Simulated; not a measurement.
**TiB2: one candidate structure**

Aim: relax TiB2 from this start, random cell with space group P4_2 (No. 77), and see where it ends.

Program: an electronic-structure code. Level of theory: DFT PBE, scalar-relativistic, plane waves, PAW. These are calculated values, not measurements.

## 1. Starting point

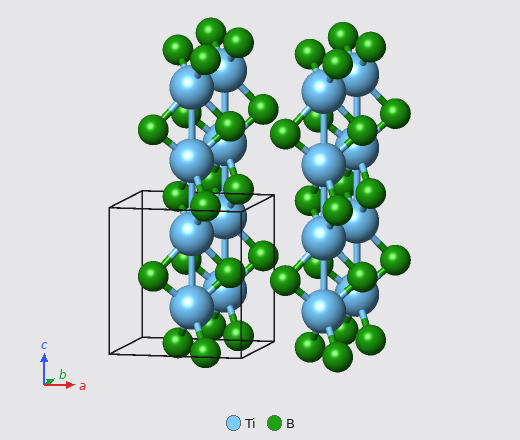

Start, viewed slightly off an axis; titanium blue, boron green. 2×2×2 cells are drawn. Atoms on the faces are drawn again on the opposite ones.

Structure file:

```
Ti B
1.0
     3.88269    0.00000    0.00000
     0.00000    3.88269    0.00000
     0.00000    0.00000    4.21282
Ti B
2 4
Direct
  0.50000 0.50000 0.27778
  0.50000 0.50000 0.77778
  0.66667 0.25000 0.00000
  0.33333 0.75000 0.00000
  0.25000 0.33333 0.50000
  0.75000 0.66667 0.50000
```

## 2. Rough relaxation on the coarse mesh

The input, input.yaml:

```yaml
crystal:
  lattice:
    - [3.882688078, 0.0, 0.0]
    - [0.0, 3.882688078, 0.0]
    - [0.0, 0.0, 4.2128160515]
  atoms:
    - { symbol: Ti, position: [0.5, 0.5, 0.2777788424] }
    - { symbol: Ti, position: [0.5, 0.5, 0.7777788424] }
    - { symbol: B, position: [0.6666666667, 0.25, 0.0] }
    - { symbol: B, position: [0.3333333333, 0.75, 0.0] }
    - { symbol: B, position: [0.25, 0.3333333333, 0.5] }
    - { symbol: B, position: [0.75, 0.6666666667, 0.5] }
basis:
  ecutwfc: 420
kpoints:
  mp_grid: { grid: [4, 4, 4] }
hamiltonian:
  xc: pbe
scf:
  occupations: { method: gaussian, width: 0.1 }
  lower_state_search: "off"
output:
  forces: true
  stress: true
  eigenvalues: true
relax:
  adjacent_minimum: "off"
  f_tol: 0.04
  max_steps: 70
  cell: { stress_tol: 0.4 }
```

On the command line:

```bash
> dft run input.yaml --threads 1 --pin off --max-ram 2560MiB --backend cpu --events-out ev --progress --plain --runs-dir out
```

Log:

```text
Warning: RAYON_NUM_THREADS=1 ignored (pool sized by the plan → 1); use --threads N
Engine: dft, aarch64-unknown-linux-gnu
Pseudopotentials: kind: paw
Pseudopotential: Ti, paw, valence charge 12, recommended cutoff 420 eV (normal), Ti.paw
Pseudopotential: B, paw, valence charge 3, recommended cutoff 420 eV (normal), B.paw
Functional definition: PBE
  parameter kappa = 0.804
  parameter beta = 0.06672455060314922
  exchange = pbe_x(kappa = kappa, mu = beta*pi^2/3)
  correlation = pbe_c(beta = beta)
Crystal: 6 atoms, lattice volume = 63.509 Å³
Basis set: ecut = 420 eV, 1263 PW (Γ), exchange–correlation on 54×54×60 points (8 copies of the dense FFT grid, shifted against one another)
Bands: 24, of which v1, the nominal top of the filled ones, is band 18 counted from 1 (17 counted from 0)
Symmetry: 4 space group operations
Space group: P42 (ITA 77), of the structure as read, at distance tolerance 4.0e-5 Å
k-points: 18 of 64 (time reversal used)
Non-local potential: Ti, projectors of the file, l = 0: 3, l = 1: 2, l = 2: 3, l = 3: 1
Non-local potential: B, projectors of the file, l = 0: 2, l = 1: 2, l = 2: 1
PAW form: soft (Blöchl's): semilocal exchange-correlation on the pseudo side does not see the compensation charge
PAW one-centre angular grid: Ti, 590 points (default); XC on 64 Gauss nodes
PAW one-centre angular grid: B, 110 points (default); XC on 64 Gauss nodes
Initial density: superposition of atomic densities (neutral atoms: chi_scale 0, normalization atom), corrected by the library's trained network
Initial wavefunctions: pseudopotential atomic-orbital guess
Functional: x = pbe(κ = 0.804, μ = 0.2195149727645171), c = pbe(β = 0.06672455060314922)
SCF iter   1: F=—  HF=-5583.660445 eV  |F-HF|=—  |Δ(HF+E_count)|=         —  Δρ=4.17e-2  dr2=8.01e-1  ethr=1.77e-3  ⟨swp⟩=6.6  Hψ=2063  notcnv=0
preconditioner: auto → Kerker (q_TF=auto, 2.482 Å⁻¹)  [metal: Δε(μ)=0.004 eV  Ē_g=5.323 eV  σ=0.100 eV  W_gap=0.03  n_scr=18 (ndim 8)  ℏωp=20.8 eV  f_vac=0.000  D(μ)=5.72/eV (n_scr^D=80)]
SCF iter   2: F=—  HF=-5583.453151 eV  |F-HF|=—  |Δ(HF+E_count)|=   2.07e-1  Δρ=2.20e-2  dr2=2.39e-1  ethr=1.77e-3  ⟨swp⟩=1.9  Hψ=643  notcnv=0  defer=19
SCF iter   3: F=—  HF=-5583.382604 eV  |F-HF|=—  |Δ(HF+E_count)|=   7.05e-2  Δρ=2.62e-3  dr2=4.79e-3  ethr=6.65e-4  ⟨swp⟩=2.6  Hψ=796  notcnv=0  defer=22
SCF iter   4: F=—  HF=-5583.383026 eV  |F-HF|=—  |Δ(HF+E_count)|=   4.22e-4  Δρ=8.91e-4  dr2=8.87e-4  ethr=1.33e-5  ⟨swp⟩=1.7  Hψ=612  notcnv=0  defer=22
SCF iter   5: F=—  HF=-5583.383144 eV  |F-HF|=—  |Δ(HF+E_count)|=   1.17e-4  Δρ=2.67e-4  dr2=6.81e-5  ethr=2.46e-6  ⟨swp⟩=2.2  Hψ=532  notcnv=0  defer=22
SCF iter   6: F=—  HF=-5583.383192 eV  |F-HF|=—  |Δ(HF+E_count)|=   4.88e-5  Δρ=8.53e-5  dr2=3.92e-6  ethr=1.89e-7  ⟨swp⟩=2.1  Hψ=590  notcnv=0  defer=22
SCF iter   7: F=—  HF=-5583.383195 eV  |F-HF|=—  |Δ(HF+E_count)|=   2.25e-6  Δρ=2.06e-5  dr2=3.05e-7  ethr=1.09e-8  ⟨swp⟩=2.1  Hψ=642  notcnv=0  defer=22
SCF iter   8: F=-5583.383195 eV  HF=-5583.383195 eV  |F-HF|=1.01e-8  |Δ(HF+E_count)|=   7.95e-8  Δρ=5.75e-6  dr2=2.07e-8  ethr=2.78e-10  ⟨swp⟩=9.6  Hψ=1925  notcnv=0
SCF 1 converged in 8 iterations: F = -5583.383195 eV  dr2 = 2.07e-8
relax step   1: F+E_penalty+E_count = -5583.38319475 eV  Δ(F+E_penalty+E_count) = +0.000e0 eV  max|allowed force component| = 1.732e1 eV/Å  Δτ_max = 0.0000 Å  P = +133.645 GPa  Ω = 63.509 Å³  (8 SCF iters, dr2 threshold 1.00e-7 eV, accepted)
[... from here on, the SCF cycles and remarks between the steps are left out ...]
relax step   2: F+E_penalty+E_count = -5594.35664343 eV  Δ(F+E_penalty+E_count) = -1.097e1 eV  max|allowed force component| = 1.467e1 eV/Å  Δτ_max = 0.1089 Å  P = +98.774 GPa  Ω = 66.945 Å³  energy of the carried Pulay correction = -4.740e-3 eV  (7 SCF iters, dr2 threshold 6.00e-7 eV, accepted)
relax step   3: F+E_penalty+E_count = -5605.17047750 eV  Δ(F+E_penalty+E_count) = -1.081e1 eV  max|allowed force component| = 1.109e1 eV/Å  Δτ_max = 0.1425 Å  P = +56.965 GPa  Ω = 71.306 Å³  energy of the carried Pulay correction = -1.041e-2 eV  (7 SCF iters, dr2 threshold 6.00e-7 eV, accepted)
relax step   4: F+E_penalty+E_count = -5613.48642462 eV  Δ(F+E_penalty+E_count) = -8.316e0 eV  max|allowed force component| = 6.262e0 eV/Å  Δτ_max = 0.1944 Å  P = +23.053 GPa  Ω = 74.097 Å³  energy of the carried Pulay correction = -1.385e-2 eV  (8 SCF iters, dr2 threshold 6.00e-7 eV, accepted)
relax step   5: F+E_penalty+E_count = -5616.30012552 eV  Δ(F+E_penalty+E_count) = -2.814e0 eV  max|allowed force component| = 5.357e0 eV/Å  Δτ_max = 0.1949 Å  P = +17.528 GPa  Ω = 74.215 Å³  energy of the carried Pulay correction = -1.399e-2 eV  (8 SCF iters, dr2 threshold 6.00e-7 eV, accepted)
relax step   6: F+E_penalty+E_count = -5619.11699480 eV  Δ(F+E_penalty+E_count) = -2.817e0 eV  max|allowed force component| = 2.429e0 eV/Å  Δτ_max = 0.1614 Å  P = +3.288 GPa  Ω = 69.241 Å³  energy of the carried Pulay correction = -7.771e-3 eV  (6 SCF iters, dr2 threshold 6.00e-7 eV, accepted)
relax step   7: F+E_penalty+E_count = -5621.49568923 eV  Δ(F+E_penalty+E_count) = -2.379e0 eV  max|allowed force component| = 1.483e0 eV/Å  Δτ_max = 0.1632 Å  P = -0.528 GPa  Ω = 64.098 Å³  energy of the carried Pulay correction = -8.302e-4 eV  (6 SCF iters, dr2 threshold 6.00e-7 eV, accepted)
relax step   8: F+E_penalty+E_count = -5622.21154012 eV  Δ(F+E_penalty+E_count) = -7.159e-1 eV  max|allowed force component| = 2.552e0 eV/Å  Δτ_max = 0.1413 Å  P = +8.893 GPa  Ω = 59.302 Å³  energy of the carried Pulay correction = +6.166e-3 eV  (6 SCF iters, dr2 threshold 6.00e-7 eV, accepted)
relax step   9: F+E_penalty+E_count = -5622.61050656 eV  Δ(F+E_penalty+E_count) = -3.990e-1 eV  max|allowed force component| = 4.802e-1 eV/Å  Δτ_max = 0.0443 Å  P = -0.610 GPa  Ω = 61.542 Å³  energy of the carried Pulay correction = +2.832e-3 eV  (6 SCF iters, dr2 threshold 6.00e-7 eV, accepted)
relax step  10: F+E_penalty+E_count = -5622.71743723 eV  Δ(F+E_penalty+E_count) = -1.069e-1 eV  max|allowed force component| = 2.876e-1 eV/Å  Δτ_max = 0.0312 Å  P = -3.029 GPa  Ω = 61.544 Å³  energy of the carried Pulay correction = +2.828e-3 eV  (6 SCF iters, dr2 threshold 6.00e-7 eV, accepted)
relax step  11: F+E_penalty+E_count = -5622.74923426 eV  Δ(F+E_penalty+E_count) = -3.180e-2 eV  max|allowed force component| = 5.637e-2 eV/Å  Δτ_max = 0.0490 Å  P = +0.155 GPa  Ω = 60.448 Å³  energy of the carried Pulay correction = +4.445e-3 eV  (6 SCF iters, dr2 threshold 6.00e-7 eV, accepted)
relax step  12: F+E_penalty+E_count = -5622.74571428 eV  Δ(F+E_penalty+E_count) = +3.520e-3 eV  max|allowed force component| = 3.297e-2 eV/Å  Δτ_max = 0.0029 Å  P = +0.284 GPa  Ω = 60.757 Å³  energy of the carried Pulay correction = +3.986e-3 eV  (6 SCF iters, dr2 threshold 6.00e-7 eV, rejected (line search))
relax step  13: F+E_penalty+E_count = -5622.75480821 eV  Δ(F+E_penalty+E_count) = -5.574e-3 eV  max|allowed force component| = 2.214e-3 eV/Å  Δτ_max = 0.0017 Å  P = -0.054 GPa  Ω = 60.638 Å³  energy of the carried Pulay correction = +4.163e-3 eV  (6 SCF iters, accepted)
relax step  14: F+E_penalty+E_count = -5623.33743659 eV  Δ(F+E_penalty+E_count) = -5.826e-1 eV  max|allowed force component| = 5.487e-3 eV/Å  Δτ_max = 0.0000 Å  P = +7.716 GPa  Ω = 60.638 Å³  stress off target by 2.17e1 GPa  SCF on the basis re-selected at this cell (its energy is not comparable with the rows above)  (7 SCF iters)
relax step  15: F+E_penalty+E_count = -5623.46356773 eV  Δ(F+E_penalty+E_count) = -1.261e-1 eV  max|allowed force component| = 7.868e-3 eV/Å  Δτ_max = 0.0007 Å  P = +5.949 GPa  Ω = 61.226 Å³  energy of the carried Pulay correction = -5.538e-4 eV  (6 SCF iters, dr2 threshold 6.00e-7 eV, accepted)
relax step  16: F+E_penalty+E_count = -5623.58869412 eV  Δ(F+E_penalty+E_count) = -1.251e-1 eV  max|allowed force component| = 2.605e-2 eV/Å  Δτ_max = 0.0008 Å  P = +2.997 GPa  Ω = 62.282 Å³  energy of the carried Pulay correction = -1.554e-3 eV  (6 SCF iters, dr2 threshold 6.00e-7 eV, accepted)
relax step  17: F+E_penalty+E_count = -5623.64795056 eV  Δ(F+E_penalty+E_count) = -5.926e-2 eV  max|allowed force component| = 3.615e-2 eV/Å  Δτ_max = 0.0016 Å  P = +0.824 GPa  Ω = 63.273 Å³  energy of the carried Pulay correction = -2.438e-3 eV  (6 SCF iters, dr2 threshold 6.00e-7 eV, accepted)
relax step  18: F+E_penalty+E_count = -5623.64863790 eV  Δ(F+E_penalty+E_count) = -6.873e-4 eV  max|allowed force component| = 6.750e-3 eV/Å  Δτ_max = 0.0015 Å  P = -0.024 GPa  Ω = 63.593 Å³  energy of the carried Pulay correction = -2.753e-3 eV  (6 SCF iters, dr2 threshold 6.00e-7 eV, accepted)
relax step  19: F+E_penalty+E_count = -5623.65543571 eV  Δ(F+E_penalty+E_count) = -6.798e-3 eV  max|allowed force component| = 6.154e-3 eV/Å  Δτ_max = 0.0000 Å  P = +0.114 GPa  Ω = 63.593 Å³  stress off target by 4.39e-1 GPa  SCF on the basis re-selected at this cell (its energy is not comparable with the rows above)  (6 SCF iters)
relax step  20: F+E_penalty+E_count = -5623.65558721 eV  Δ(F+E_penalty+E_count) = -1.515e-4 eV  max|allowed force component| = 3.708e-3 eV/Å  Δτ_max = 0.0002 Å  P = +0.003 GPa  Ω = 63.653 Å³  energy of the carried Pulay correction = -4.825e-5 eV  (6 SCF iters, dr2 threshold 4.81e-7 eV, accepted)
relax step  21: F+E_penalty+E_count = -5623.65559921 eV  Δ(F+E_penalty+E_count) = -1.200e-5 eV  max|allowed force component| = 3.734e-3 eV/Å  Δτ_max = 0.0000 Å  P = +0.003 GPa  Ω = 63.653 Å³  stress off target by 5.30e-2 GPa  SCF on the basis re-selected at this cell (its energy is not comparable with the rows above)  (6 SCF iters)
basis re-selected at this cell: Δ(F+E_penalty+E_count) = -1.200e-5 eV, ΔP = +0.000 GPa vs the last step (what re-selecting the basis moved, of the pressure what is left beyond the Pulay correction that the steps carried, after the strain that the cell walked since its last selection, with what the two solves' SCF thresholds leave and, on support functions, any second-order correction that the steps lacked; it is no measure of the basis error at this ecutwfc). This SCF's stress stands 5.30e-2 GPa from its target on what of the cell is left free (relax.cell.stress_tol is 4.00e-1 GPa) and its largest allowed force component is 3.73e-3 eV/Å (relax.f_tol is 4.00e-2 eV/Å): within both
SCF converged after 6 iterations
Free energy (F): -5623.655599 eV
Harris-Foulkes:  -5623.655599 eV  (|F-HF|=9.09e-13)
Internal energy: -5623.631588 eV  (E = F + TS)
E sigma→0 (E₀):  -5623.643594 eV
Entropy (-TS):   -0.024011 eV (-4.002 meV/atom)
Fermi energy:    11.281224 eV
--- Per-component energies (eV) ---
  E_band       = -304.652830
  E_kinetic    = 740.082037
  E_local      = -1928.851626  (includes V_loc(G=0)·N_el)
  E_nonlocal   = 62.984753
  E_hartree    = 785.009278
  E_xc         = -323.846555
  E_vxc        = -396.918734  (∫ρ·V_xc dr)
  E_paw        = -2409.524381  (= ΣΔE_a)
  E_vpaw       = -351.968011  (= ΣTr[D̂ρ^β])
  E_aug_tail   = 0.000202  (compensation charges beyond the density's cutoff)
  E_ewald      = -2549.485295
  E_smearing   = -0.024011  (= −TS)
  E_closure    = 0.000000  (closes the sum)
  Σ components = -5623.655599   (vs F -5623.655599, Δ=0.00e0)
--- Forces (eV/Å), atoms counted from 1 ---
  atom   1  Ti     0.00000000     0.00000000    -0.00007466
  atom   2  Ti    -0.00000000    -0.00000000    -0.00007466
  atom   3  B     -0.00373446    -0.00007478     0.00003734
  atom   4  B      0.00373446     0.00007478     0.00003734
  atom   5  B     -0.00007478     0.00373446     0.00003734
  atom   6  B      0.00007478    -0.00373446     0.00003734
  max |Σ_I F_I| component: 4.19e-8 eV/Å
--- Stress (GPa, compression-positive) ---
       -0.021598       0.000000       0.000000
       -0.000000      -0.021598      -0.000000
        0.000000      -0.000000       0.053029
  P = ⅓ Tr σ = 0.0033 GPa (0.033 kbar)
--- Band table (eV; the first three rows and the last of 18) ---
  k-point 0: bands = ["-45.5215", "-45.5052", "-21.8375", "-21.7530", "-21.7530", "-21.7335", "-21.7335", "-21.6431", "-0.3244", "1.5257", "5.1288", "6.8597", "7.1540", "9.0416", "9.1267", "9.1267", "10.8475", "11.9427", "12.5391", "12.9931", "13.0270", "13.0270", "13.4087", "13.4087"]
  k-point 1: bands = ["-45.5191", "-45.5076", "-21.8094", "-21.7503", "-21.7503", "-21.7363", "-21.7363", "-21.6720", "-0.1302", "1.1207", "5.6631", "6.9754", "7.0583", "8.7964", "9.1837", "9.1837", "10.5969", "11.5840", "12.3357", "12.3357", "12.8880", "13.0543", "13.3760", "13.8054"]
  k-point 2: bands = ["-45.5133", "-45.5133", "-21.7454", "-21.7454", "-21.7412", "-21.7412", "-21.7411", "-21.7411", "0.4082", "0.4082", "6.4936", "6.4936", "7.8176", "7.8176", "9.2461", "9.2461", "10.9045", "10.9045", "11.9909", "11.9909", "13.2094", "13.2094", "13.4334", "13.4334"]
  k-point 17: bands = ["-45.4839", "-45.4839", "-21.8933", "-21.8933", "-21.8891", "-21.8891", "-21.6963", "-21.6963", "3.2822", "3.2822", "4.1961", "4.1961", "8.4888", "8.4888", "8.7947", "8.7947", "10.2464", "10.2464", "10.2469", "10.2469", "13.5306", "13.5306", "14.0620", "14.0620"]
--- Relaxed structure (18 steps of the walk, 17 accepted, 3 SCFs on fresh bases) ---
  F+E_penalty+E_count = -5623.65559921 eV   max|allowed force component| = 3.734e-3 eV/Å   (the final SCF, on the basis selected at the relaxed cell)
  cell:  # Å, volume = 63.6530 Å³
    - [3.1723959276694154, -6.841360394196664e-33, 1.4244288018114497e-32]
    - [6.278487519682581e-33, 3.1723959276694154, 4.873045900933907e-33]
    - [1.5455417483810006e-32, 5.2873796655139495e-33, 6.324758039328001]
  atoms:
    - { symbol: Ti, position: [0.5, 0.5, 0.2592602142990585] }
    - { symbol: Ti, position: [0.5, 0.5, 0.7592602142990585] }
    - { symbol: B, position: [0.7455206738576369, 3.984563584580309e-6, 0.009259314050470754] }
    - { symbol: B, position: [0.2544793261423632, 0.9999960154364153, 0.009259314050470754] }
    - { symbol: B, position: [3.984563584580309e-6, 0.2544793261423632, 0.5092593140504706] }
    - { symbol: B, position: [0.9999960154364153, 0.7455206738576369, 0.5092593140504706] }
```

Wall time 70 s (1 thread of Arm Neoverse V1, shared host); peak memory 0.31 GiB.

The steps of the relaxation:

| step | energy from step 1 (eV/cell) | largest force component (eV/Å) | pressure (GPa) | volume (Å³) |
| --- | --- | --- | --- | --- |
| 1 | 0.0000 | 17.3250 | 133.64 | 63.51 |
| 2 | -10.9734 | 14.6750 | 98.77 | 66.94 |
| 3 | -21.7873 | 11.0886 | 56.97 | 71.31 |
| 4 | -30.1032 | 6.2616 | 23.05 | 74.10 |
| 5 | -32.9169 | 5.3575 | 17.53 | 74.22 |
| 6 | -35.7338 | 2.4294 | 3.29 | 69.24 |
| 7 | -38.1125 | 1.4828 | -0.53 | 64.10 |
| 8 | -38.8283 | 2.5517 | 8.89 | 59.30 |
| 9 | -39.2273 | 0.4802 | -0.61 | 61.54 |
| 10 | -39.3342 | 0.2876 | -3.03 | 61.54 |
| 11 | -39.3660 | 0.0564 | 0.15 | 60.45 |
| 12 | -39.3625 | 0.0330 | 0.28 | 60.76 |
| 13 | -39.3716 | 0.0022 | -0.05 | 60.64 |
| 14 | -39.9542 | 0.0055 | 7.72 | 60.64 |
| 15 | -40.0804 | 0.0079 | 5.95 | 61.23 |
| 16 | -40.2055 | 0.0261 | 3.00 | 62.28 |
| 17 | -40.2648 | 0.0361 | 0.82 | 63.27 |
| 18 | -40.2654 | 0.0067 | -0.02 | 63.59 |
| 19 | -40.2722 | 0.0062 | 0.11 | 63.59 |
| 20 | -40.2724 | 0.0037 | 0.00 | 63.65 |
| 21 | -40.2724 | 0.0037 | 0.00 | 63.65 |

Step 1 is the start. Steps 14, 19, 21 each repeat the geometry before them on a plane-wave basis chosen anew, so the energy can jump there without any move. Step 12 was tried and not accepted.

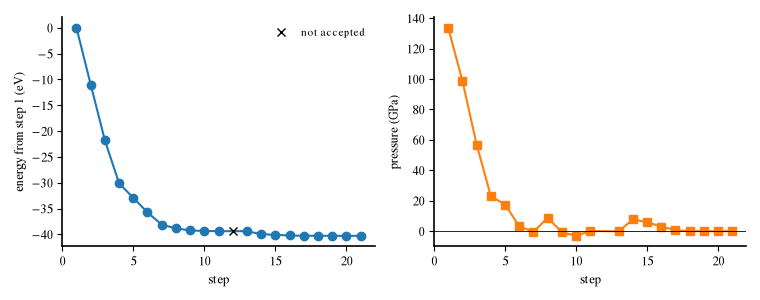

Energy and pressure along the relaxation.

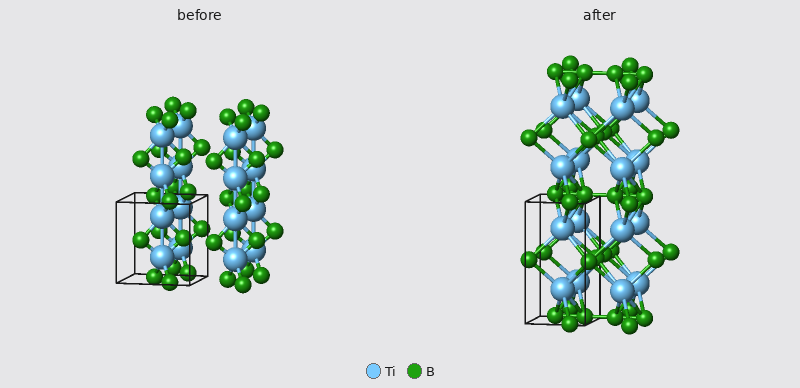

Before and after, at one scale.

|  | before | after | change |
| --- | --- | --- | --- |
| a (Å) | 3.883 | 3.172 | -18.3 % |
| b (Å) | 3.883 | 3.172 | -18.3 % |
| c (Å) | 4.213 | 6.325 | +50.1 % |
| volume (Å³/atom) | 10.58 | 10.61 | +0.2 % |
| shortest distance (Å) | 1.496 | 1.558 | +4.1 % |
| space group (0.01 Å) | P4_2 | P4_2/mmc | changed |

[end of part 1 of 3]
